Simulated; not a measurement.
## Single-point calculation of Hf4S8Cl (part 1 of 2)

The run: single-point calculation of Hf4S8Cl (slab, 13 atoms in the cell). Method and program: DFT PBE+D3(BJ), scalar-relativistic, plane waves, PAW, PAW set soft_1, spin-polarised.

Figures and captions count atoms from 1; the log counts them from 0 in places.

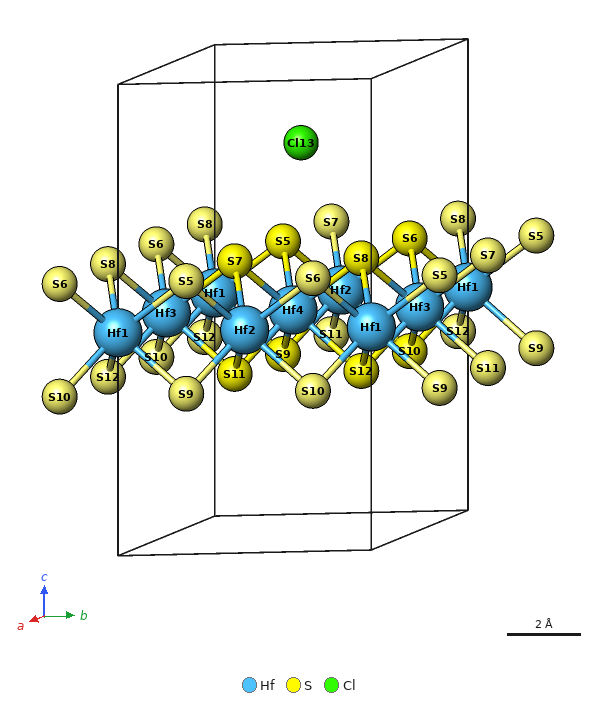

**Figure 1.** The input geometry (ball-and-stick view of the cell of the calculation, with the vacuum cut short, seen slightly off an axis; neighbours outside the cell are drawn fainter; atoms are numbered from 1 in the order of the input). An atom can appear more than once, as a periodic image.

## Input file
```yaml
crystal:
  lattice:
    - [7.0257866973, 0.0, 0.0]
    - [-3.5128933486, 6.0845097614, 0.0]
    - [0.0, 0.0, 20.1400029538]
  atoms:
    - { symbol: Hf, position: [0.0, 0.0, 0.2765640844] }
    - { symbol: Hf, position: [0.0, 0.5, 0.2765640844] }
    - { symbol: Hf, position: [0.5, 0.0, 0.2765640844] }
    - { symbol: Hf, position: [0.5, 0.5, 0.2765640844] }
    - { symbol: S, position: [0.1666666667, 0.3333333333, 0.3545184661] }
    - { symbol: S, position: [0.1666666667, 0.8333333333, 0.3545184661] }
    - { symbol: S, position: [0.6666666667, 0.3333333333, 0.3545184661] }
    - { symbol: S, position: [0.6666666667, 0.8333333333, 0.3545184661] }
    - { symbol: S, position: [0.1666666667, 0.3333333333, 0.1986097027] }
    - { symbol: S, position: [0.1666666667, 0.8333333333, 0.1986097027] }
    - { symbol: S, position: [0.6666666667, 0.3333333333, 0.1986097027] }
    - { symbol: S, position: [0.6666666667, 0.8333333333, 0.1986097027] }
    - { symbol: Cl, position: [0.4166666667, 0.5, 0.5034757431], spin: 1.0 }
basis:
  ecutwfc: 420
kpoints:
  mp_grid: { grid: [6, 6, 1] }
hamiltonian:
  xc: pbe
  pseudopotentials: { kind: paw, paw: { folder: soft_1 } }
  dispersion: d3bj
scf:
  occupations: { method: gaussian, width: 0.05 }
output:
  forces: true
  eigenvalues: true
  populations: true
magnetization:
  spin_polarized: true
efield:
  axis: 3
  dipole_correction: true
  ramp_width: 0.04
```

Run as:
```bash
dft run input.yaml --threads 2 --pin off --max-ram 6144MiB --backend cpu --events-out ev --progress --plain --runs-dir out
```

## Log
```
Engine: dft, x86_64-unknown-linux-gnu
Pseudopotentials: kind: paw
Pseudopotential: Hf, paw, valence charge 26, recommended cutoff 420 eV (normal), [file]
Pseudopotential: S, paw, valence charge 6, recommended cutoff 420 eV (normal), [file]
Pseudopotential: Cl, paw, valence charge 7, recommended cutoff 420 eV (normal), [file]
Functional definition: PBE
  parameter kappa = 0.804
  parameter beta = 0.06672455060314922
  exchange = pbe_x(kappa = kappa, mu = beta*pi^2/3)
  correlation = pbe_c(beta = beta)
Crystal: 13 atoms, lattice volume = 860.954 Å³
Basis set: ecut = 420 eV, 16849 PW (Γ), exchange–correlation on 96×96×270 points (8 copies of the dense FFT grid, shifted against one another)
Bands: 96, of which v1, the nominal top of the filled ones, is band 80 counted from 1 (79 counted from 0)
Symmetry: 1 space group operations
k-points: 20 of 36 (time reversal used)
Non-local potential: Hf, projectors of the file, l = 0: 3, l = 1: 2, l = 2: 2, l = 3: 3
Non-local potential: S, projectors of the file, l = 0: 2, l = 1: 2, l = 2: 1
Non-local potential: Cl, projectors of the file, l = 0: 2, l = 1: 2, l = 2: 1
PAW form: soft (Blöchl's): semilocal exchange-correlation on the pseudo side does not see the compensation charge
PAW one-centre angular grid: Hf, 590 points (default); XC on 64 Gauss nodes
PAW one-centre angular grid: S, 110 points (default); XC on 64 Gauss nodes
PAW one-centre angular grid: Cl, 110 points (default); XC on 64 Gauss nodes
Starting moments: Σ|m| = 1 μB on 1 of 13 sites
Initial wavefunctions: pseudopotential atomic-orbital guess
Functional: x = pbe(κ = 0.804, μ = 0.2195149727645171), c = pbe(β = 0.06672455060314922)
SCF iter   1: F=—  HF=-71206.280652 eV  |F-HF|=—  |Δ(HF+E_count)|=         —  Δρ=1.52e-2 (↑1.50e-2 ↓1.52e-2)  dr2=1.35e1  dr2_m=3.54e-2  M=1.000 μB ∫|m|=1.004 μB  β_m=1.00  ethr=3.10e-3  p=-0.000 e·Å  D=-1.72e-6 V/Å  ΔV_dip=0.00 eV  dr2_dipole=7.85e-2  V_vac-E_F(+/−)=7.69/7.69 eV  ⟨swp⟩=8.0  Hψ=17017  notcnv=0  defer=38
Mixer restart at iter 1: flushing history
efield: sawtooth ramp at fractional position 0.8310 (placed from the atoms, in the widest stretch of the axis that holds none; the zero of the levels goes with the place), width 0.0400; the density the first Hamiltonian is built on has a dipole p = -0.000 e·Å; the dipole correction subtracts the counter field D = -1.72e-6 V/Å, which shifts the + side's vacuum level by +0.00 eV against the − side's; the planar-averaged density in the ramp window peaks in size at 3.5e-6 e/Å³
preconditioner: auto → LDOS  [metal: Δε(μ)=0.024 eV  Ē_g=11.167 eV  σ=0.050 eV  W_gap=0.25  n_scr=120 (ndim 8)  ℏωp=14.3 eV  f_vac=0.635  D(μ)=23.46/eV (n_scr^D=176)]
spin=Collinear: LDOS preconditioning applied to the charge; magnetization (m = ρ↑ − ρ↓) channel mixes plain (no charge-response kernel on spin).
SCF iter   2: F=—  HF=-71203.381263 eV  |F-HF|=—  |Δ(HF+E_count)|=    2.90e0  Δρ=8.91e-3 (↑7.93e-3 ↓8.91e-3)  dr2=2.97e0  dr2_m=2.48e-2  M=1.000 μB ∫|m|=1.030 μB  β_m=1.00  ethr=3.10e-3  p=-0.080 e·Å  D=-1.67e-2 V/Å  ΔV_dip=0.34 eV  dr2_dipole=7.03e-2  V_vac-E_F(+/−)=7.65/7.31 eV  ⟨swp⟩=3.0  Hψ=7113  notcnv=0  defer=480  κ⁻¹=1.0e0(r=1)
preconditioner: auto → Resta (q_TF=auto, 2.059 Å⁻¹)  ε∞=2.6  [insulator: Δε(μ)=0.080 eV  Ē_g=11.316 eV  σ=0.050 eV  W_gap=0.74  n_scr=120 (ndim 8)  ℏωp=14.3 eV  f_vac=0.636  D(μ)=7.78/eV (n_scr^D=38)  ε∞_Penn≈2.6  vacuum switching on, ρ_ref=9.3e-3 e/Å³]
spin=Collinear: Resta preconditioning applied to the charge; magnetization (m = ρ↑ − ρ↓) channel mixes plain (no charge-response kernel on spin).
density mixer auto → broyden: gapped, with many states about μ (density of states about μ 0.76 of a free-electron gas's, 120 screened modes)
SCF iter   3: F=—  HF=-71202.875946 eV  |F-HF|=—  |Δ(HF+E_count)|=   5.05e-1  Δρ=5.14e-3 (↑4.41e-3 ↓5.14e-3)  dr2=6.79e-1  dr2_m=6.94e-3  M=1.000 μB ∫|m|=1.084 μB  β_m=1.00  ethr=1.87e-3  p=-0.250 e·Å  D=-5.26e-2 V/Å  ΔV_dip=1.06 eV  dr2_dipole=1.50e-2  V_vac-E_F(+/−)=7.79/6.73 eV  ⟨swp⟩=2.1  Hψ=6411  notcnv=0  defer=480  κ⁻¹=8.8e-2(r=2)
SCF iter   4: F=—  HF=-71202.840734 eV  |F-HF|=—  |Δ(HF+E_count)|=   3.52e-2  Δρ=3.12e-3 (↑3.12e-3 ↓3.10e-3)  dr2=2.60e-1  dr2_m=1.12e-4  M=1.000 μB ∫|m|=1.082 μB  β_m=1.00  ethr=4.27e-4  p=-0.201 e·Å  D=-4.22e-2 V/Å  ΔV_dip=0.85 eV  dr2_dipole=1.05e-2  V_vac-E_F(+/−)=7.63/6.78 eV  ⟨swp⟩=2.0  Hψ=5851  notcnv=0  defer=480  κ⁻¹=4.4e-2(r=3)
SCF iter   5: F=—  HF=-71202.802600 eV  |F-HF|=—  |Δ(HF+E_count)|=         —  Δρ=1.52e-3 (↑1.52e-3 ↓1.41e-3)  dr2=4.79e-2  dr2_m=2.06e-3  M=1.000 μB ∫|m|=1.079 μB  β_m=1.00  ethr=1.64e-4  p=-0.239 e·Å  D=-5.02e-2 V/Å  ΔV_dip=1.01 eV  dr2_dipole=1.81e-3  V_vac-E_F(+/−)=7.56/6.55 eV  ⟨swp⟩=2.0  Hψ=5926  notcnv=0  defer=480  κ⁻¹=4.4e-2(r=3)
SCF iter   6: F=—  HF=-71202.817478 eV  |F-HF|=—  |Δ(HF+E_count)|=   1.49e-2  Δρ=8.35e-4 (↑8.35e-4 ↓8.28e-4)  dr2=2.01e-2  dr2_m=2.55e-4  M=1.000 μB ∫|m|=1.077 μB  β_m=1.00  ethr=3.01e-5  p=-0.256 e·Å  D=-5.38e-2 V/Å  ΔV_dip=1.08 eV  dr2_dipole=1.25e-3  V_vac-E_F(+/−)=7.60/6.51 eV  ⟨swp⟩=1.9  Hψ=5133  notcnv=0  defer=480  κ⁻¹=1.1e-3(r=4)
SCF iter   7: F=—  HF=-71202.827893 eV  |F-HF|=—  |Δ(HF+E_count)|=   1.04e-2  Δρ=4.16e-4 (↑3.16e-4 ↓4.16e-4)  dr2=5.34e-3  dr2_m=2.08e-4  M=1.000 μB ∫|m|=1.081 μB  β_m=1.00  ethr=1.27e-5  p=-0.287 e·Å  D=-6.03e-2 V/Å  ΔV_dip=1.21 eV  dr2_dipole=4.57e-4  V_vac-E_F(+/−)=7.66/6.45 eV  ⟨swp⟩=2.0  Hψ=6359  notcnv=0  defer=480  κ⁻¹=3.8e-4(r=5)
SCF iter   8: F=—  HF=-71202.828061 eV  |F-HF|=—  |Δ(HF+E_count)|=   1.68e-4  Δρ=2.32e-4 (↑1.71e-4 ↓2.32e-4)  dr2=2.15e-3  dr2_m=4.63e-5  M=1.000 μB ∫|m|=1.080 μB  β_m=1.00  ethr=3.36e-6  p=-0.282 e·Å  D=-5.93e-2 V/Å  ΔV_dip=1.19 eV  dr2_dipole=3.20e-4  V_vac-E_F(+/−)=7.65/6.45 eV  ⟨swp⟩=2.0  Hψ=6447  notcnv=0  defer=480  κ⁻¹=8.7e-5(r=6)
SCF iter   9: F=—  HF=-71202.828479 eV  |F-HF|=—  |Δ(HF+E_count)|=   4.18e-4  Δρ=8.52e-5 (↑8.52e-5 ↓8.50e-5)  dr2=2.21e-4  dr2_m=1.23e-6  M=1.000 μB ∫|m|=1.079 μB  β_m=1.00  ethr=1.36e-6  p=-0.274 e·Å  D=-5.75e-2 V/Å  ΔV_dip=1.16 eV  dr2_dipole=1.44e-6  V_vac-E_F(+/−)=7.62/6.47 eV  ⟨swp⟩=2.0  Hψ=6354  notcnv=0  defer=480  κ⁻¹=6.6e-6(r=7)
SCF iter  10: F=—  HF=-71202.828669 eV  |F-HF|=—  |Δ(HF+E_count)|=   1.90e-4  Δρ=5.75e-5 (↑4.30e-5 ↓5.75e-5)  dr2=9.25e-5  dr2_m=1.53e-6  M=1.000 μB ∫|m|=1.079 μB  β_m=1.00  ethr=1.39e-7  p=-0.273 e·Å  D=-5.74e-2 V/Å  ΔV_dip=1.16 eV  dr2_dipole=3.58e-6  V_vac-E_F(+/−)=7.62/6.46 eV  ⟨swp⟩=2.0  Hψ=6470  notcnv=0  defer=480  κ⁻¹=2.1e-6(r=8)
SCF iter  11: F=—  HF=-71202.828866 eV  |F-HF|=—  |Δ(HF+E_count)|=   1.97e-4  Δρ=2.56e-5 (↑2.56e-5 ↓2.52e-5)  dr2=3.24e-5  dr2_m=1.93e-7  M=1.000 μB ∫|m|=1.080 μB  β_m=1.00  ethr=5.82e-8  p=-0.275 e·Å  D=-5.78e-2 V/Å  ΔV_dip=1.17 eV  dr2_dipole=3.91e-7  V_vac-E_F(+/−)=7.62/6.46 eV  ⟨swp⟩=2.4  Hψ=6365  notcnv=0  defer=480  κ⁻¹=3.0e-6(r=8)
SCF iter  12: F=—  HF=-71202.828887 eV  |F-HF|=—  |Δ(HF+E_count)|=   2.18e-5  Δρ=1.62e-5 (↑1.48e-5 ↓1.62e-5)  dr2=7.20e-6  dr2_m=2.23e-7  M=1.000 μB ∫|m|=1.080 μB  β_m=1.00  ethr=2.04e-8  p=-0.276 e·Å  D=-5.81e-2 V/Å  ΔV_dip=1.17 eV  dr2_dipole=2.85e-7  V_vac-E_F(+/−)=7.62/6.45 eV  ⟨swp⟩=2.0  Hψ=6350  notcnv=0  defer=480  κ⁻¹=4.3e-6(r=8)
SCF iter  13: F=—  HF=-71202.828894 eV  |F-HF|=—  |Δ(HF+E_count)|=   6.49e-6  Δρ=9.29e-6 (↑6.54e-6 ↓9.29e-6)  dr2=1.49e-6  dr2_m=5.94e-8  M=1.000 μB ∫|m|=1.079 μB  β_m=1.00  ethr=4.53e-9  p=-0.276 e·Å  D=-5.80e-2 V/Å  ΔV_dip=1.17 eV  dr2_dipole=6.82e-8  V_vac-E_F(+/−)=7.62/6.45 eV  ⟨swp⟩=2.4  Hψ=6377  notcnv=0  defer=480  κ⁻¹=8.3e-6(r=8)
SCF iter  14: F=—  HF=-71202.828894 eV  |F-HF|=—  |Δ(HF+E_count)|=   3.60e-7  Δρ=7.20e-6 (↑3.94e-6 ↓7.20e-6)  dr2=7.09e-7  dr2_m=3.65e-8  M=1.000 μB ∫|m|=1.079 μB  β_m=1.00  ethr=9.39e-10  p=-0.276 e·Å  D=-5.81e-2 V/Å  ΔV_dip=1.17 eV  dr2_dipole=4.30e-13  V_vac-E_F(+/−)=7.62/6.45 eV  ⟨swp⟩=2.8  Hψ=7627  notcnv=0  defer=480  κ⁻¹=5.8e-6(r=8)
SCF iter  15: F=—  HF=-71202.828894 eV  |F-HF|=—  |Δ(HF+E_count)|=   6.81e-8  Δρ=6.51e-6 (↑3.29e-6 ↓6.51e-6)  dr2=5.46e-7  dr2_m=2.92e-8  M=1.000 μB ∫|m|=1.079 μB  β_m=1.00  ethr=4.46e-10  p=-0.276 e·Å  D=-5.81e-2 V/Å  ΔV_dip=1.17 eV  dr2_dipole=4.59e-11  V_vac-E_F(+/−)=7.62/6.45 eV  ⟨swp⟩=2.4  Hψ=6365  notcnv=0  defer=480  κ⁻¹=9.2e-6(r=8)
SCF iter  16: F=—  HF=-71202.828894 eV  |F-HF|=—  |Δ(HF+E_count)|=   1.17e-7  Δρ=4.72e-6 (↑2.59e-6 ↓4.72e-6)  dr2=3.29e-7  dr2_m=1.77e-8  M=1.000 μB ∫|m|=1.079 μB  β_m=1.00  ethr=3.43e-10  p=-0.276 e·Å  D=-5.81e-2 V/Å  ΔV_dip=1.17 eV  dr2_dipole=1.38e-8  V_vac-E_F(+/−)=7.62/6.45 eV  ⟨swp⟩=2.5  Hψ=7610  notcnv=0  defer=480  κ⁻¹=2.6e-6(r=8)
SCF iter  17: F=—  HF=-71202.828894 eV  |F-HF|=—  |Δ(HF+E_count)|=   7.47e-8  Δρ=2.25e-6 (↑1.55e-6 ↓2.25e-6)  dr2=9.64e-8  dr2_m=2.73e-9  M=1.000 μB ∫|m|=1.079 μB  β_m=1.00  ethr=2.07e-10  p=-0.276 e·Å  D=-5.81e-2 V/Å  ΔV_dip=1.17 eV  dr2_dipole=4.42e-9  V_vac-E_F(+/−)=7.62/6.45 eV  ⟨swp⟩=2.6  Hψ=7626  notcnv=0  defer=480  κ⁻¹=2.1e-5(r=8)
SCF iter  18: F=—  HF=-71202.828894 eV  |F-HF|=—  |Δ(HF+E_count)|=   2.93e-8  Δρ=1.80e-6 (↑9.95e-7 ↓1.80e-6)  dr2=5.55e-8  dr2_m=3.60e-9  M=1.000 μB ∫|m|=1.079 μB  β_m=1.00  ethr=6.06e-11  p=-0.276 e·Å  D=-5.81e-2 V/Å  ΔV_dip=1.17 eV  dr2_dipole=3.31e-9  V_vac-E_F(+/−)=7.62/6.45 eV  ⟨swp⟩=14.8  Hψ=22187  notcnv=0  κ⁻¹=1.0e-4(r=8)
SCF iter  19: F=—  HF=-71202.828894 eV  |F-HF|=—  |Δ(HF+E_count)|=   9.72e-9  Δρ=1.13e-6 (↑7.30e-7 ↓1.13e-6)  dr2=1.60e-8  dr2_m=1.13e-9  M=1.000 μB ∫|m|=1.079 μB  β_m=1.00  ethr=3.49e-11  p=-0.276 e·Å  D=-5.81e-2 V/Å  ΔV_dip=1.17 eV  dr2_dipole=5.75e-11  V_vac-E_F(+/−)=7.62/6.45 eV  ⟨swp⟩=4.0  Hψ=12213  notcnv=0  κ⁻¹=7.2e-5(r=8)
SCF iter  20: F=-71202.828894 eV  HF=-71202.828894 eV  |F-HF|=7.71e-10  |Δ(HF+E_count)|=   1.91e-8  Δρ=5.66e-7 (↑2.14e-7 ↓5.66e-7)  dr2=2.38e-9  dr2_m=5.27e-10  M=1.000 μB ∫|m|=1.079 μB  ethr=1.00e-11  p=-0.276 e·Å  D=-5.81e-2 V/Å  ΔV_dip=1.17 eV  dr2_dipole=1.59e-11  V_vac-E_F(+/−)=7.62/6.45 eV  ⟨swp⟩=3.9  Hψ=11497  notcnv=0
SCF 1 converged in 20 iterations: F = -71202.828894 eV  dr2 = 2.38e-9
  greatest PAW one-centre occupation: 0.999 electrons in one spin orbital (limit 2), on the Hf atom at site 3 (counted from 0), in its partial waves of l = 0
```

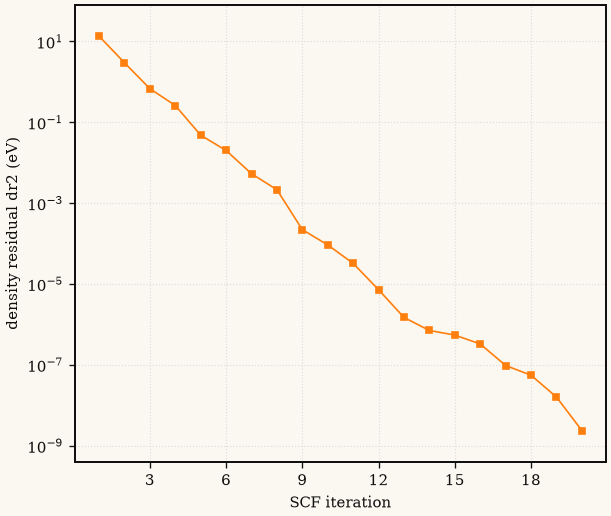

**Figure 2.** Convergence of the self-consistent field: density residual dr2 against the SCF iteration. The residual falls at every step.

```
this state was not tested for a lower state beside it, because the mixer in use, unlike msr1, does not test its closes by its own steps (another_mixer; see scf.mixing.algorithm and scf.lower_state_search)
SCF converged after 20 iterations
Magnetization: 1.0000 μB (80.0000 up, 79.0000 down)
Absolute magnetization: 1.0801 μB (∫|ρ↑−ρ↓|, with the PAW one-centre terms)
Spin contamination: 0.0034 ħ² per cell (⟨S²⟩ above its minimum at these occupations)
Per-site moments (μB) at R_I (Å): [(0.0038409001178487077, 1.0579943802623162), (0.0023817697470293075, 1.0579943802623164), (-0.0009823492248974388, 1.0579943802623162), (-0.0011880910546201388, 1.0579943802623164), (0.07576656750060173, 1.0579943802623162), (0.0033620326353431874, 1.0579943802623164), (0.0032863705678453864, 1.0579943802623162), (0.006974186818517711, 1.0579943802623164), (0.04091890928899561, 1.0579943802623166), (0.007244020673609708, 1.0579943802623168), (0.0029969065353030954, 1.0579943802623166), (0.005215959031077083, 1.0579943802623168), (0.7538637512306812, 1.3927313463090591)]
Free energy (F): -71202.828894 eV
Harris-Foulkes:  -71202.828894 eV  (|F-HF|=7.71e-10)
Internal energy: -71202.828890 eV  (E = F + TS)
E sigma→0 (E₀):  -71202.828892 eV
Entropy (-TS):   -0.000004 eV (-0.000 meV/atom)
Fermi energy:    -2.058405 eV
Dipole field:    D = -0.058102 V/Å  (p = -0.276444 e·Å, saw-weighted, corrected)
Work function:   Φ+ = 7.6206 eV   Φ− = 6.4504 eV
Levels:          The Fermi level and band energies are counted from a zero that moves with the ramp; work functions are not
```

The PBE+D3(BJ) single point behind this (13 atoms in its input) took 2.7 min (wall time) on 2 threads of Intel Xeon 6975P-C (Granite Rapids), with a peak memory of 2.7 GiB. The host was shared with other jobs. The program was a development build.
